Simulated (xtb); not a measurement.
Molecular dynamics of C$_{4}$H$_{11}$AlO (part 1 of 2)

System: C$_{4}$H$_{11}$AlO (AlEt2(OH)), SMILES C[CH2][Al]([OH])[CH2]C.
Method: GFN1-xTB (xtb 6.7.1 later snapshot).

The geometry was optimised with GFN1-xTB.

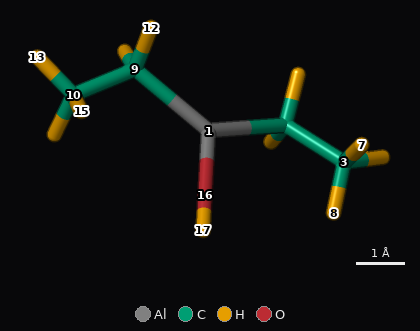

The structure as given in the input (stick view, seen at a tilt; atoms are numbered from 1 in the order of the input). Sticks mark near contacts.

## Input file (geom.xyz)
```
17

Al    -0.07384000    -0.12370400    -0.04109700
C      1.93385500    -0.26702200    -0.04468600
C      2.51606700    -1.67356200     0.12919500
H      2.33897500     0.38945300     0.73912000
H      2.29434900     0.15321100    -0.99609600
H      3.60852200    -1.64140900     0.07804900
H      2.23427400    -2.10183000     1.09532800
H      2.16076200    -2.34854600    -0.65460900
C     -1.18456600     1.50754500     0.35513900
C     -2.62970200     1.48876300    -0.15332700
H     -0.67171300     2.39164400    -0.05121000
H     -1.19198700     1.64783600     1.44693000
H     -3.14809000     2.40596800     0.14179200
H     -2.66451300     1.41559800    -1.24400800
H     -3.18319400     0.64021800     0.25865400
O     -0.92980700    -1.54463600    -0.42284700
H     -1.40937100    -2.33954700    -0.63633700
```

## File xtb.inp
```
$md
   temp=200
   time=0.2
   step=1
   dump=20
   hmass=1
   shake=0
   nvt=false
$end
```

Hardware: 1 thread of Arm Neoverse V1, 24 GiB of memory available, shared host.

Launch command:
```bash
xtb --md --gfn 1 --input xtb.inp -- geom.xyz | tee xtb.out
```

## The program's output
```
* xtb version 6.7.1
   ID    Z sym.   atoms
    1   13 Al     1
    2    6 C      2, 3, 9, 10
    3    1 H      4-8, 11-15, 17
    4    8 O      16

           -------------------------------------------------
          |                Calculation Setup                |
           -------------------------------------------------

          program call               : xtb --md --gfn 1 --input xtb.inp -- geom.xyz
          coordinate file            : geom.xyz
          omp threads                :                     1

           -------------------------------------------------
          |                 G F N 1 - x T B                 |
           -------------------------------------------------

      * Hamiltonian:
        H0-scaling (s, p, d)           1.850000    2.250000    2.000000
        zeta-weighting                 0.000000
      * Dispersion:
        s8                             2.400000
        a1                             0.630000
        a2                             5.000000
        s9                             0.000000
      * Repulsion:
        kExp                           1.500000
        rExp                           1.000000
      * Coulomb:
        alpha                          2.000000
        third order                    atomic
        anisotropic                    false
      * Halogen bond correction:
        rad-scale                      1.300000
        damping                        0.440000

          ...................................................
          :                      SETUP                      :
          :.................................................:
          :  # basis functions                  52          :
          :  # atomic orbitals                  51          :
          :  # shells                           35          :
          :  # electrons                        36          :
          :  # halogen bonds                     0          :
          :  max. iterations                   250          :
          :  Hamiltonian                  GFN1-xTB          :
          :  restarted?                      false          :
          :  GBSA solvation                  false          :
          :  PC potential                    false          :
          :  electronic temp.          300.0000000     K    :
          :  accuracy                    1.0000000          :
          :  -> integral cutoff          0.2500000E+02      :
          :  -> integral neglect         0.1000000E-07      :
          :  -> SCF convergence          0.1000000E-05 Eh   :
          :  -> wf. convergence          0.2000000E-04 e    :
          :  Broyden damping             0.4000000          :
          :  net charge                          0          :
          :  unpaired electrons                  0          :
          ...................................................

 iter      E             dE          RMSdq      gap      omega  full diag
   1    -20.6180394 -0.206180E+02  0.744E+00    4.24       0.0  T
   2    -20.6332394 -0.152000E-01  0.456E+00    4.37       1.0  T
   3    -20.6337980 -0.558588E-03  0.385E-01    4.31       1.0  T
   4    -20.6346234 -0.825416E-03  0.751E-02    4.34       1.0  T
   5    -20.6346487 -0.253234E-04  0.981E-03    4.33       2.5  T
   6    -20.6346495 -0.815384E-06  0.307E-03    4.33       7.9  T
   7    -20.6346495 -0.383025E-07  0.851E-04    4.33      28.5  T
   8    -20.6346496 -0.489693E-08  0.736E-05    4.33     329.6  T
   9    -20.6346496 -0.434461E-10  0.248E-05    4.33     978.2  T

   *** convergence criteria satisfied after 9 iterations ***

         #    Occupation            Energy/Eh            Energy/eV
      -------------------------------------------------------------
         1        2.0000           -0.7314325             -19.9033
       ...           ...                  ...                  ...
        12        2.0000           -0.4889158             -13.3041
        13        2.0000           -0.4848978             -13.1947
        14        2.0000           -0.4822867             -13.1237
        15        2.0000           -0.4725913             -12.8599
        16        2.0000           -0.4704495             -12.8016
        17        2.0000           -0.4564781             -12.4214
        18        2.0000           -0.3871832             -10.5358 (HOMO)
        19                         -0.2278915              -6.2012 (LUMO)
        20                         -0.1308342              -3.5602
        21                         -0.1288692              -3.5067
        22                         -0.1122411              -3.0542
        23                         -0.1064725              -2.8973
       ...                                ...                  ...
        51                          1.1520171              31.3480
      -------------------------------------------------------------
                  HL-Gap            0.1592917 Eh            4.3345 eV
             Fermi-level           -0.3075374 Eh           -8.3685 eV

 SCC (total)                   0 d,  0 h,  0 min,  0.014 sec
 SCC setup                      ...        0 min,  0.000 sec (  0.756%)
 Dispersion                     ...        0 min,  0.000 sec (  0.375%)
 classical contributions        ...        0 min,  0.000 sec (  0.106%)
 integral evaluation            ...        0 min,  0.003 sec ( 22.323%)
 iterations                     ...        0 min,  0.004 sec ( 29.558%)
 molecular gradient             ...        0 min,  0.006 sec ( 45.540%)
 printout                       ...        0 min,  0.000 sec (  1.233%)

         :::::::::::::::::::::::::::::::::::::::::::::::::::::
         ::                     SUMMARY                     ::
         :::::::::::::::::::::::::::::::::::::::::::::::::::::
         :: total energy             -20.416330626882 Eh    ::
         :: gradient norm              0.000100207486 Eh/a0 ::
         :: HOMO-LUMO gap              4.334548742051 eV    ::
         ::.................................................::
         :: SCC energy               -20.634649551125 Eh    ::
         :: -> electrostatic           0.054934834898 Eh    ::
         :: repulsion energy           0.223620967480 Eh    ::
         :: dispersion energy         -0.005302043236 Eh    ::
         :: halogen bond corr.         0.000000000000 Eh    ::
         :: add. restraining           0.000000000000 Eh    ::
         :: total charge               0.000000000000 e     ::
         :::::::::::::::::::::::::::::::::::::::::::::::::::::

           -------------------------------------------------
          |                Property Printout                |
           -------------------------------------------------

    * Orbital Energies and Occupations

         #    Occupation            Energy/Eh            Energy/eV
      -------------------------------------------------------------
         1        2.0000           -0.7314325             -19.9033
       ...           ...                  ...                  ...
         6        2.0000           -0.5797040             -15.7745
         7        2.0000           -0.5342794             -14.5385
         8        2.0000           -0.5326414             -14.4939
         9        2.0000           -0.5241798             -14.2637
        10        2.0000           -0.5187248             -14.1152
        11        2.0000           -0.4893194             -13.3151
        12        2.0000           -0.4889158             -13.3041
        13        2.0000           -0.4848978             -13.1947
        14        2.0000           -0.4822867             -13.1237
        15        2.0000           -0.4725913             -12.8599
        16        2.0000           -0.4704495             -12.8016
        17        2.0000           -0.4564781             -12.4214
        18        2.0000           -0.3871832             -10.5358 (HOMO)
        19                         -0.2278915              -6.2012 (LUMO)
        20                         -0.1308342              -3.5602
        21                         -0.1288692              -3.5067
        22                         -0.1122411              -3.0542
        23                         -0.1064725              -2.8973
        24                         -0.1012875              -2.7562
        25                         -0.1001373              -2.7249
        26                         -0.0966962              -2.6312
        27                         -0.0575127              -1.5650
        28                         -0.0541108              -1.4724
        29                         -0.0484407              -1.3181
       ...                                ...                  ...
        51                          1.1520171              31.3480
      -------------------------------------------------------------
                  HL-Gap            0.1592917 Eh            4.3345 eV
             Fermi-level           -0.3075374 Eh           -8.3685 eV

  Mulliken/CM5 charges         n(s)   n(p)   n(d)
     1      0.41850  0.33718   1.236  0.983  0.363
     2     -0.15130 -0.22758   1.044  3.107  0.000
     3     -0.05851 -0.20502   0.999  3.059  0.000
     4      0.02955  0.08592   0.970  0.000  0.000
     5      0.03369  0.09031   0.966  0.000  0.000
     6      0.02044  0.07125   0.980  0.000  0.000
     7      0.02807  0.08011   0.972  0.000  0.000
     8      0.03326  0.08578   0.967  0.000  0.000
     9     -0.15127 -0.22754   1.044  3.107  0.000
    10     -0.05848 -0.20501   0.999  3.059  0.000
    11      0.02976  0.08614   0.970  0.000  0.000
    12      0.03343  0.09002   0.967  0.000  0.000
    13      0.02042  0.07123   0.980  0.000  0.000
    14      0.02838  0.08044   0.972  0.000  0.000
    15      0.03306  0.08555   0.967  0.000  0.000
    16     -0.63451 -0.81982   1.617  5.018  0.000
    17      0.34550  0.52104   0.655  0.000  0.000

Wiberg/Mayer (AO) data.
largest (>0.10) Wiberg bond orders for each atom

 ---------------------------------------------------------------------------
     #   Z sym  total        # sym  WBO       # sym  WBO       # sym  WBO
```

The xtb run behind this (17 atoms in its input) took 2.6 s of wall time on one thread of Arm Neoverse V1. The machine was shared with other jobs.
